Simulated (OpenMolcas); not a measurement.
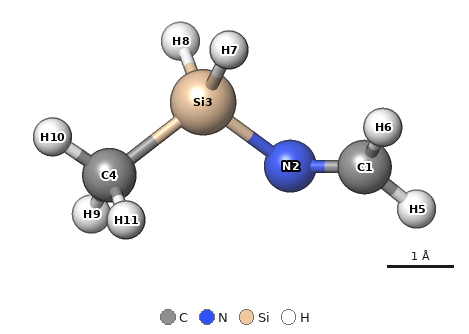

Fig. 1: The structure as given in the input (ball-and-stick view, seen at a tilt; atoms are numbered from 1 in the order of the input). Bond lengths as drawn: C–H 1.09 to 1.10 Å, C–N 1.26 Å, C–Si 1.86 Å, H–Si 1.49 to 1.50 Å and N–Si 1.75 Å.

# Run report: C2H7NSi, single-point calculation (part 1 of 3)

- system: C2H7NSi
- method: CASSCF/ANO-RCC-VDZP, DKH2 (OpenMolcas 26.06)

The geometry comes from this level: PBE0-D4/def2-TZVP.

Input file
```
&GATEWAY
  COORD = coord.xyz
  BASIS = ANO-RCC-MB
  GROUP = NoSym

&SEWARD

&RASSCF
  FILEORB = $CurrDir/step1.LocOrb
  ALTER = 1
  1 19 20
  SPIN = 1
  NACTEL = 2 0 0
  INACTIVE = 19
  RAS2 = 2
  ORBLISTING = Nothing
>>> COPY $Project.RunFile RUNFIL1
>>> COPY $Project.RasOrb INPORB

&GATEWAY
  COORD = coord.xyz
  BASIS = ANO-RCC-VDZP
  GROUP = NoSym
  RICD

&SEWARD
>>> COPY $Project.RunFile RUNFIL2

&EXPBAS

&RASSCF
  FILEORB = $Project.ExpOrb
  SPIN = 1
  NACTEL = 2 0 0
  INACTIVE = 19
  RAS2 = 2
  ORBLISTING = Nothing
  ORBAPPEAR = Compact
```

File coord.xyz
```
11

C     -0.763200     2.027200     0.389900
N     -0.749500     1.001600    -0.336400
Si    -0.379200    -0.602800     0.247400
C      1.068600    -1.271000    -0.713200
H     -0.997700     3.009000    -0.039500
H     -0.550300     2.023600     1.471900
H     -0.075100    -0.581600     1.713400
H     -1.590400    -1.434700     0.023400
H      0.849500    -1.270200    -1.783000
H      1.292800    -2.296000    -0.407900
H      1.959900    -0.662200    -0.545500
```

Launch command:
```bash
export MOLCAS_MEM=1860
pymolcas step2.inp > step2.log
```

What the program printed
```
--- Start Module: gateway ---

                                              &GATEWAY

                       available to each process: 1.9 GB of memory, 1 thread

++    Symmetry information:
      ---------------------

                    Character Table for C1

                             E
                    a        1  x, y, xy, Rz, z, xz, Ry, yz, Rx, I
--

++    Basis set information:
      ----------------------

      Basis set label: C.ANO-RCC...2S1P.

      Electronic valence basis set:
      ------------------
      Associated Effective Charge   6.000000 au
      Associated Actual Charge      6.000000 au
      Nuclear Model: Point charge

      Shell  nPrim  nBasis  Cartesian Spherical Contaminant
         s      14       2        X
         p       9       1        X

      Basis set label: N.ANO-RCC...2S1P.

      Electronic valence basis set:
      ------------------
      Associated Effective Charge   7.000000 au
      Associated Actual Charge      7.000000 au
      Nuclear Model: Point charge

      Shell  nPrim  nBasis  Cartesian Spherical Contaminant
         s      14       2        X
         p       9       1        X

      Basis set label: SI.ANO-RCC...3S2P.

      Electronic valence basis set:
      ------------------
      Associated Effective Charge  14.000000 au
      Associated Actual Charge     14.000000 au
      Nuclear Model: Point charge

      Shell  nPrim  nBasis  Cartesian Spherical Contaminant
         s      17       3        X
         p      12       2        X

      Basis set label: C.ANO-RCC...2S1P.

      Electronic valence basis set:
      ------------------
      Associated Effective Charge   6.000000 au
      Associated Actual Charge      6.000000 au
      Nuclear Model: Point charge

      Shell  nPrim  nBasis  Cartesian Spherical Contaminant
         s      14       2        X
         p       9       1        X

      Basis set label: H.ANO-RCC...1S.

      Electronic valence basis set:
      ------------------
      Associated Effective Charge   1.000000 au
      Associated Actual Charge      1.000000 au
      Nuclear Model: Point charge

      Shell  nPrim  nBasis  Cartesian Spherical Contaminant
         s       8       1        X
--

++    Molecular structure info:
      -------------------------

                    ************************************************
                    **** Cartesian Coordinates / bohr, angstrom ****
                    ************************************************

     Center  Label                x              y              z                     x              y              z
        1      C1              -1.442239       3.830853       0.736804             -0.763200       2.027200       0.389900
        2      N2              -1.416350       1.892750      -0.635704             -0.749500       1.001600      -0.336400
        3      SI3             -0.716584      -1.139127       0.467518             -0.379200      -0.602800       0.247400
        4      C4               2.019361      -2.401842      -1.347753              1.068600      -1.271000      -0.713200
        5      H5              -1.885380       5.686186      -0.074644             -0.997700       3.009000      -0.039500
        6      H6              -1.039916       3.824050       2.781488             -0.550300       2.023600       1.471900
        7      H7              -0.141918      -1.099065       3.237857             -0.075100      -0.581600       1.713400
        8      H8              -3.005420      -2.711190       0.044220             -1.590400      -1.434700       0.023400
        9      H9               1.605322      -2.400330      -3.369382              0.849500      -1.270200      -1.783000
       10      H10              2.443038      -4.338811      -0.770819              1.292800      -2.296000      -0.407900
       11      H11              3.703674      -1.251377      -1.030846              1.959900      -0.662200      -0.545500

                    ***************************************
                    *    InterNuclear Distances / bohr    *
                    ***************************************

               1 C1            2 N2            3 SI3           4 C4            5 H5            6 H6
    1 C1       0.000000
    2 N2       2.375014        0.000000
    3 SI3      5.029889        3.301370        0.000000
    4 C4       7.427956        5.545687        3.517820        0.000000
    5 H5       2.072941        3.863280        6.945856        9.071053        0.000000
    6 H6       2.083900        3.943199        5.485629        8.072889        3.512812        0.000000
    7 H7       5.678925        5.057628        2.829597        5.234135        7.749319        5.025110
    8 H8       6.761770        4.917693        2.808796        5.223190        8.472576        7.352904
    9 H9       8.060771        5.918955        4.658721        2.063593        9.403831        9.141848
   10 H10      9.171244        7.331131        4.664190        2.064995       10.941683        9.559401
   11 H11      7.445406        6.021322        4.668659        2.064197        8.960001        7.924361

               7 H7            8 H8            9 H9           10 H10          11 H11
    7 H7       0.000000
    8 H8       4.582348        0.000000
    9 H9       6.957136        5.745281        0.000000
   10 H10      5.766059        5.744488        3.348433        0.000000
   11 H11      5.747487        6.949732        3.345434        3.345007        0.000000

                    *******************************************
                    *    InterNuclear Distances / angstrom    *
                    *******************************************

               1 C1            2 N2            3 SI3           4 C4            5 H5            6 H6
    1 C1       0.000000
    2 N2       1.256803        0.000000
    3 SI3      2.661703        1.747010        0.000000
    4 C4       3.930705        2.934651        1.861550        0.000000
    5 H5       1.096953        2.044360        3.675589        4.800195        0.000000
    6 H6       1.102753        2.086651        2.902870        4.271989        1.858900        0.000000
    7 H7       3.005157        2.676381        1.497358        2.769785        4.100763        2.659174
    8 H8       3.578175        2.602331        1.486351        2.763993        4.483494        3.890989
    9 H9       4.265576        3.132176        2.465289        1.092006        4.976293        4.837658
   10 H10      4.853213        3.879467        2.468183        1.092748        5.790089        5.058617
   11 H11      3.939939        3.186346        2.470548        1.092326        4.741428        4.193391

               7 H7            8 H8            9 H9           10 H10          11 H11
    7 H7       0.000000
    8 H8       2.424874        0.000000
    9 H9       3.681558        3.040272        0.000000
   10 H10      3.051267        3.039852        1.771914        0.000000
   11 H11      3.041439        3.677640        1.770327        1.770101        0.000000

                    **************************************
                    *    Valence Bond Angles / degree    *
                    **************************************
                          Atom centers                 Phi
                      2 N2       1 C1       5 H5       120.43
                      2 N2       1 C1       6 H6       124.21
                      5 H5       1 C1       6 H6       115.36
                      7 H7       3 SI3      8 H8       108.72
                      9 H9       4 C4      10 H10      108.39
                      9 H9       4 C4      11 H11      108.28
                     10 H10      4 C4      11 H11      108.21
--

            Nuclear Potential Energy            159.52287200 au

--- Stop Module: gateway /rc=_RC_ALL_IS_WELL_ ---

--- Start Module: seward ---

                                              &SEWARD

                       available to each process: 1.9 GB of memory, 1 thread

               SEWARD will generate:
                  Multipole Moment integrals up to order  2
                  Kinetic Energy integrals
                  Nuclear Attraction integrals (point charge)
                  One-Electron Hamiltonian integrals
                  Velocity integrals
                  Relativistic Douglas-Kroll-Hess integrals:
                    - Parametrization         : EXP
                    - DKH order of Hamiltonian: 2
                    - DKH order of Properties : 0
                         - multipole moment operators
                         - electric potential operators
                         - contact operators
                  Orbital angular momentum around ( -0.4281   0.1297  -0.0319 )
                  Velocity quadrupole around ( -0.4281   0.1297  -0.0319 )
                  Atomic mean-field integrals
                  Two-Electron Repulsion integrals

                   Integrals are discarded if absolute value <: 1.00E-14
                   Integral cutoff threshold is set to       <: 1.00E-16

            Nuclear Potential Energy            159.52287200 au

      Basis set specifications :
      Symmetry species         a
      Basis functions           31

--- Stop Module: seward /rc=_RC_ALL_IS_WELL_ ---
--- Module seward spent 3 seconds ---

--- Start Module: rasscf ---

                                              &RASSCF

                       available to each process: 1.9 GB of memory, 1 thread

      Header of the ONEINT file:
      --------------------------

      OrdInt status: non-squared

      Cartesian coordinates in angstrom:
      -----------------------------------------------------
      No.  Label        X            Y            Z
      -----------------------------------------------------
       1   C1        -0.76320000   2.02720000   0.38990000
       2   N2        -0.74950000   1.00160000  -0.33640000
       3   SI3       -0.37920000  -0.60280000   0.24740000
       4   C4         1.06860000  -1.27100000  -0.71320000
       5   H5        -0.99770000   3.00900000  -0.03950000
       6   H6        -0.55030000   2.02360000   1.47190000
       7   H7        -0.07510000  -0.58160000   1.71340000
       8   H8        -1.59040000  -1.43470000   0.02340000
       9   H9         0.84950000  -1.27020000  -1.78300000
      10   H10        1.29280000  -2.29600000  -0.40790000
      11   H11        1.95990000  -0.66220000  -0.54550000
      -----------------------------------------------------
      Nuclear repulsion energy =  159.52287200

++    Wave function specifications:
      -----------------------------

      Number of closed shell electrons          38
      Number of electrons in active shells       2
      Max number of holes in RAS1 space          0
      Max nr of electrons in RAS3 space          0
      Number of inactive orbitals               19
      Number of active orbitals                  2
      Number of secondary orbitals              10
      Spin quantum number                      0.0
      State symmetry                             1
--

++    Orbital specifications:
      -----------------------

      Symmetry species                           1
                                                 a
      Frozen orbitals                            0
      Inactive orbitals                         19
      Active orbitals                            2
      RAS1 orbitals                              0
      RAS2 orbitals                              2
      RAS3 orbitals                              0
      Secondary orbitals                        10
      Deleted orbitals                           0
      Number of basis functions                 31
--

++    CI expansion specifications:
      ----------------------------

      Number of CSFs                             3
      Number of spin combinations                3
      Number of determinants                     4
      Number of root(s) required                 1
      Root chosen for geometry opt.              1
      CI root used                               1

      highest root included in the CI            1
      max. size of the explicit Hamiltonian      3
--

++    Optimization specifications:
      ----------------------------

      RASSCF algorithm: Conventional
      Maximum number of macro iterations       200
      Maximum number of SX iterations          100
      Threshold for RASSCF energy            1.000E-08
      Threshold for max MO rotation          1.000E-01
      Threshold for max BLB element          1.000E-04
      Level shift parameter                  5.000E-01
      Make Quasi-Newton update
--

      The MO-coefficients are taken from the file:
      step1.LocOrb
      Title:Localised orbitals

      Total molecular charge    0.00

      Molecular orbitals exchanged:
        In symmetry  1 :  19  20

      ************************************************************************************************************************
      *                                            Wave function control section                                             *
      ************************************************************************************************************************
```

Run time: the OpenMolcas run behind this (11 atoms in its input) took 17 s (wall time) on one thread of AMD EPYC 7R43 (Zen 3). The host was shared with other jobs, which can slow a run.
